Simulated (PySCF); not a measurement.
Run report: C$_{2}$H$_{16}$N$_{2}$O$_{2}$Si$_{4}$, NMR shielding calculation

- system: C$_{2}$H$_{16}$N$_{2}$O$_{2}$Si$_{4}$
- method: GIAO PBE0/MINI NMR shielding, non-relativistic, gas phase (PySCF 2.14.0)

Some settings of this run were made unusual or wrong on purpose. The geometry comes from this level: GFN2-xTB. Figures and captions count atoms from 1; the log counts them from 0 in places.

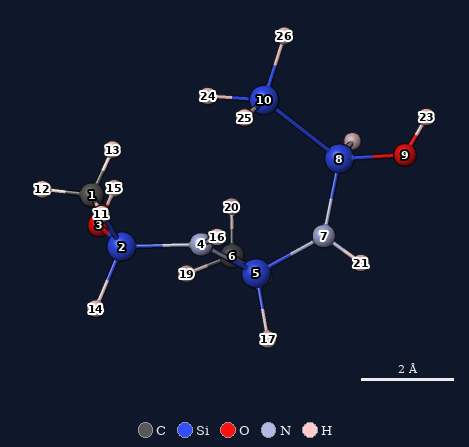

**Figure 1.** The input geometry (ball-and-stick view, seen at a tilt; atoms are numbered from 1 in the order of the input).

### Input file
```
{"job": {"xc": "PBE0", "basis": "MINI", "kind": "nmr", "pop": false}, "charge": 0, "multiplicity": 1}
C      2.005519     2.703953    -0.546549
Si     2.053625     0.883641    -1.079412
O      2.977711    -0.041678    -0.112697
N      0.408404     0.332910    -1.061318
Si    -0.227189    -1.268124    -1.244604
C      0.844525    -2.464871    -0.243331
N     -1.848977    -1.180947    -0.635779
Si    -2.347388    -0.830391     0.976837
O     -3.964078    -0.665490     0.773526
Si    -1.353086     1.072062     1.791715
H      1.517651     3.323845    -1.291429
H      3.010774     3.090271    -0.412184
H      1.471276     2.836547     0.390826
H      2.738640     0.671442    -2.353701
H      2.703707    -0.223702     0.782453
H     -0.269878     1.052312    -1.250571
H     -0.340931    -1.685821    -2.651486
H      0.527960    -3.492842    -0.389626
H      1.885092    -2.391319    -0.537964
H      0.779396    -2.251023     0.819730
H     -2.557861    -1.604167    -1.209559
H     -2.153392    -2.015375     1.845293
H     -4.535553    -0.486669     1.512631
H      0.055872     0.877883     2.159734
H     -1.399476     2.267057     0.937556
H     -2.003390     1.513109     3.043184
```

The first line tells a small driver script what to run in PySCF; the rest is the geometry in Å.

Run as:
```bash
OMP_NUM_THREADS=1 python <driver script> task.json out
```

### Log
```
coarse grid: 22888 points
cycle   1  E = -1493.6930463013  dE =  1.004e+00  |g| = 9.521e-01  |ddm| = 7.045e+00
cycle   2  E = -1493.5129975332  dE =  1.800e-01  |g| = 1.273e+00  |ddm| = 4.231e+00
cycle   3  E = -1494.0164580148  dE = -5.035e-01  |g| = 1.253e-01  |ddm| = 2.668e+00
cycle   4  E = -1494.0215942714  dE = -5.136e-03  |g| = 4.036e-02  |ddm| = 3.303e-01
cycle   5  E = -1494.0221295016  dE = -5.352e-04  |g| = 8.650e-03  |ddm| = 8.659e-02
cycle   6  E = -1494.0221523746  dE = -2.287e-05  |g| = 2.851e-03  |ddm| = 2.072e-02
cycle   7  E = -1494.0221548669  dE = -2.492e-06  |g| = 6.675e-04  |ddm| = 6.122e-03
final grid: 200472 points
cycle   8  E = -1494.0902308015  dE = -2.147e-05  |g| = 3.924e-03  |ddm| = 2.423e-02
cycle   9  E = -1494.0902313364  dE = -5.349e-07  |g| = 3.929e-03  |ddm| = 1.514e-02
cycle  10  E = -1494.0902364579  dE = -5.121e-06  |g| = 5.093e-04  |ddm| = 7.673e-03
cycle  11  E = -1494.0902365399  dE = -8.200e-08  |g| = 1.268e-04  |ddm| = 1.136e-03
cycle  12  E = -1494.0902365450  dE = -5.176e-09  |g| = 2.243e-05  |ddm| = 2.686e-04
cycle  13  E = -1494.0902365452  dE = -1.546e-10  |g| = 9.659e-06  |ddm| = 6.498e-05
```

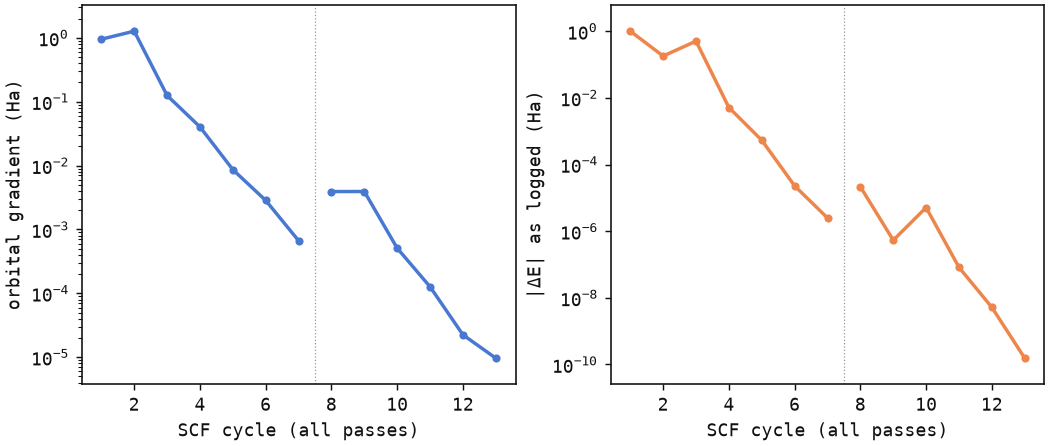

**Figure 2.** Convergence of the self-consistent field: orbital gradient and size of the energy change against the SCF cycle. The dotted line marks the change from a coarse to the final integration grid. The first 7 cycles use a coarse grid, the final grid takes over at cycle 8, and the field converges after 13 cycles in all.

```
converged SCF energy = -1494.0902365452

GIAO shielding tensors (ppm)
atom      isotropic    diamagn.    paramagn.     s11        s22        s33       span
  0 C      224.480     241.676     -17.196    220.469    221.375    231.595     11.126
  1 Si     627.776     869.694    -241.918    559.515    633.725    690.089    130.574
  2 O      443.062     389.182      53.880    253.229    505.052    570.905    317.676
  3 N      361.993     298.150      63.843    258.344    332.275    495.361    237.016
  4 Si     625.240     869.323    -244.082    556.996    638.522    680.203    123.207
  5 C      223.950     241.578     -17.628    216.322    223.024    232.505     16.183
  6 N      379.629     298.247      81.382    269.137    347.177    522.572    253.434
  7 Si     656.970     869.774    -212.804    573.065    631.983    765.863    192.798
  8 O      459.825     380.859      78.967    229.010    510.593    639.873    410.863
  9 Si     800.107     876.553     -76.445    762.148    808.497    829.677     67.529
 10 H       30.792      27.373       3.419     25.100     28.062     39.214     14.114
 11 H       30.636      30.414       0.222     24.017     26.682     41.207     17.190
 12 H       30.630      23.140       7.491     23.578     31.147     37.166     13.587
 13 H       27.056      29.731      -2.675     22.767     23.218     35.184     12.417
 14 H       31.554      24.114       7.440     24.558     29.139     40.965     16.407
 15 H       33.781      24.923       8.858     22.827     32.528     45.988     23.162
 16 H       27.192      29.367      -2.174     22.422     23.875     35.281     12.859
 17 H       30.791      29.581       1.210     24.365     26.998     41.008     16.643
 18 H       30.648      26.746       3.902     23.727     30.140     38.076     14.349
 19 H       31.299      23.677       7.622     26.508     30.675     36.713     10.205
 20 H       32.730      30.336       2.394     19.095     29.278     49.817     30.721
 21 H       26.502      27.790      -1.288     22.062     23.556     33.888     11.827
 22 H       32.070      28.560       3.510     22.958     27.743     45.509     22.551
 23 H       29.703      25.456       4.247     25.301     28.776     35.033      9.732
 24 H       29.231      26.738       2.493     25.089     27.492     35.111     10.022
 25 H       29.192      29.427      -0.235     23.564     26.374     37.637     14.073
```

### Outcome

```json
{"quantity": "outcome", "value": "converged"}
{"quantity": "total energy", "value": "−1494.090237 hartree"}
{"quantity": "HOMO", "value": "−7.97 eV"}
{"quantity": "LUMO", "value": "−0.13 eV"}
{"quantity": "dipole moment", "value": "3.39 D"}
{"quantity": "isotropic shielding, C", "value": "224.0 to 224.5 ppm"}
{"quantity": "isotropic shielding, Si", "value": "625.2 to 800.1 ppm"}
{"quantity": "isotropic shielding, O", "value": "443.1 to 459.8 ppm"}
{"quantity": "isotropic shielding, N", "value": "362.0 to 379.6 ppm"}
{"quantity": "isotropic shielding, H", "value": "26.5 to 33.8 ppm"}
{"quantity": "hardware", "value": "1 CPU thread, shared host"}
{"quantity": "wall time", "value": "15 s"}
{"quantity": "peak memory", "value": "0.7 GiB"}
```

Some settings of this run were drawn to be unusual or wrong. It converged; results that depend on the unusual settings are not reference values.

Hardware used: one thread of Arm Neoverse V1. The machine was shared with other jobs.
